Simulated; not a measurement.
**MoAu2: a trial structure relaxed**

Where does MoAu2 go from the start given, CaC2 type (I4/mmm, No. 139)?

Method: DFT PBE, scalar-relativistic, plane waves, PAW.

## 1. Starting point

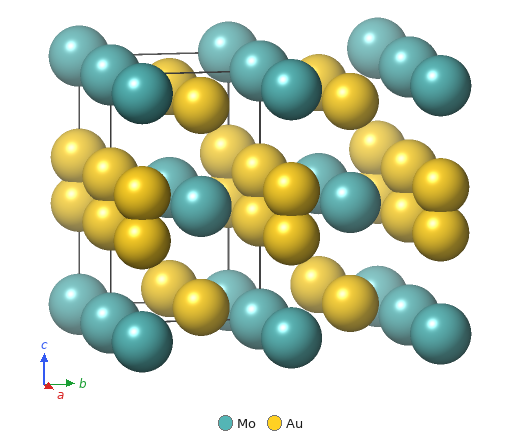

Start, viewed slightly off an axis; molybdenum teal, gold amber. 2×2×1 cells are drawn. Atoms on the faces are drawn again on the opposite ones. The cell drawn here is the conventional one.

Coordinates:

```cif
data_structure
_symmetry_space_group_name_H-M 'P 1'
_symmetry_Int_Tables_number 1
_cell_length_a 4.3807
_cell_length_b 4.3807
_cell_length_c 4.3807
_cell_angle_alpha 124.999
_cell_angle_beta 124.999
_cell_angle_gamma 81.541
_cell_volume 54.30
loop_
_atom_site_label
_atom_site_type_symbol
_atom_site_fract_x
_atom_site_fract_y
_atom_site_fract_z
_atom_site_occupancy
Mo1 Mo 0.00000 0.00000 0.00000 1
Au1 Au 0.59300 0.59300 0.00000 1
Au2 Au 0.40700 0.40700 0.00000 1
```

## 2. Quick check of gap, pressure and forces

Contents of input.yaml:

```yaml
crystal:
  lattice:
    - [-2.022814418, 2.022814418, 3.317623647]
    - [2.022814418, -2.022814418, 3.317623647]
    - [2.022814418, 2.022814418, -3.317623647]
  atoms:
    - { symbol: Mo, position: [0.0, 0.0, 0.0] }
    - { symbol: Au, position: [0.593, 0.593, 0.0] }
    - { symbol: Au, position: [0.407, 0.407, 0.0] }
basis:
  ecutwfc: 420
kpoints:
  mp_grid: { grid: [6, 6, 6] }
hamiltonian:
  xc: pbe
scf:
  occupations: { method: gaussian, width: 0.1 }
  lower_state_search: "off"
output:
  forces: true
  stress: true
  eigenvalues: true
```

Command:

```console
> dft run input.yaml --threads 1 --pin off --max-ram 2560MiB --backend cpu --events-out ev --progress --plain --runs-dir out
```

Log (excerpt; [...] marks lines left out):

```text
[...]
SCF converged after 11 iterations
Free energy (F): -31106.591554 eV
[...]
E sigma→0 (E₀):  -31106.582563 eV
Entropy (-TS):   -0.017983 eV (-5.994 meV/atom)
Fermi energy:    20.050210 eV
[...]
--- Forces (eV/Å), atoms counted from 1 ---
  atom   1  Mo    -0.00000000     0.00000000    -0.00000000
  atom   2  Au     0.00000000    -0.00000000   684.11395676
  atom   3  Au     0.00000000    -0.00000000  -684.11395676
[...]
--- Stress (GPa, compression-positive) ---
       -1.588778      -0.000000       0.000000
       -0.000000      -1.588778      -0.000000
       -0.000000      -0.000000    2498.857786
  P = ⅓ Tr σ = 831.8934 GPa (8318.934 kbar)
--- Band table (eV; the first three rows and the last of 30) ---
[...]
```

It took 3.3 s on 1 thread of Arm Neoverse V2, shared host; peak memory 0.34 GiB.

From the probe: pressure 831.9 GPa, largest force 684.11 eV/Å, gap on this mesh none (metal). Stress or forces are large, so a loose relaxation on a coarse mesh comes first.

[end of part 1 of 3]
